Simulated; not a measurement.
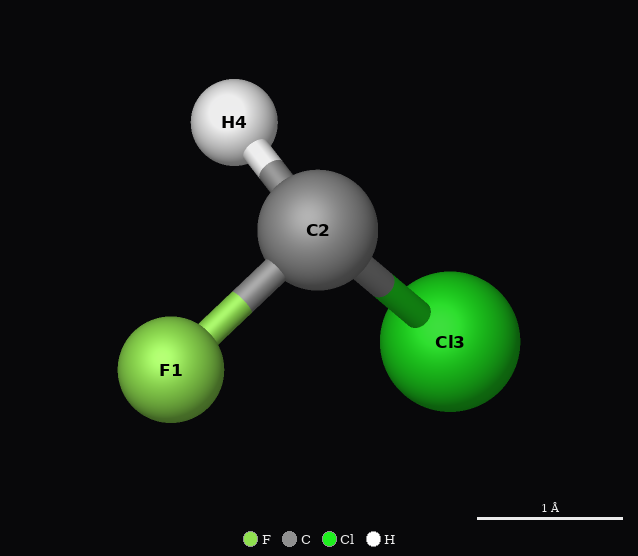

The view is orthographic, and the bar gives the scale. Charge −1, singlet. The geometry was computed by an optimisation with PBE0-D4/def2-TZVPD. No frequency run is at hand to confirm it as a minimum.

Give an XYZ file in the frame of the picture: x to the right, y up, z towards the viewer, origin at the mean of the atomic positions.

```xyz
4
CHClF
F   -0.84  -0.72   0.74
C    0.17   0.25   0.47
Cl   1.08  -0.52  -1.08
H   -0.41   0.99  -0.13
```

The PBE0-D4/def2-TZVPD run behind this (4 atoms in its input) took 12 s on 2 threads of Intel Xeon Platinum 8488C. The host was shared with other jobs. The program was a development build.
